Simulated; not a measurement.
# States layer by layer in Rb/Ni(100)

The density of states of Rb/Ni(100), projected onto the atoms of each layer (PBE, 6 × 6 k-points in the plane). Symbols along the top name the layers, the dashed line is the Fermi level. The brightest or darkest 1 % of values share one colour.

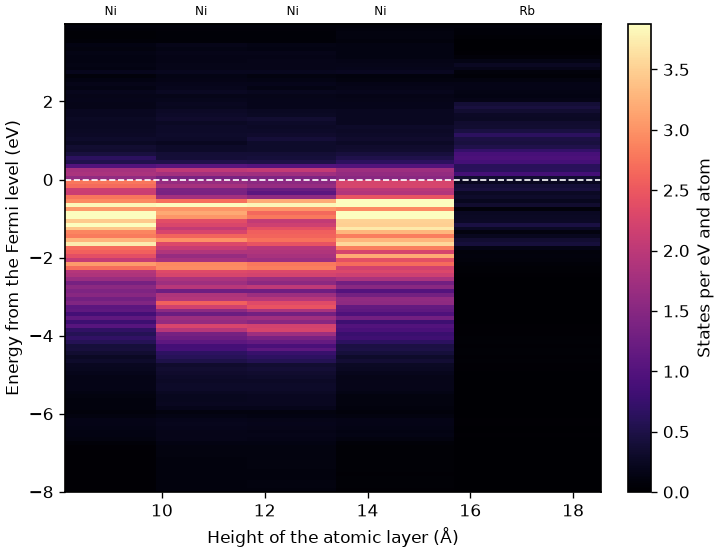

Within 1 eV of the Fermi level the Ni layer at 9.0 Å has the most states, 2.03 per eV and atom, and the Rb layer at 17.1 Å (one atom a cell, where full layers have four) the fewest, 0.48. There is one Rb atom to 24.8 Å² of surface. Rb sits on the upper face alone, on top of metal atoms; whether it would rather sit elsewhere isn't told here. The lower face is bare.

Values given without a source come from calculations.

The run (relaxation of atoms and DOS, PBE, spin-polarised, RbNi16, 17 atoms, k-mesh 6×6×1, cutoff 420 eV) took 16 min on 4 threads of Arm Neoverse V1, shared host.
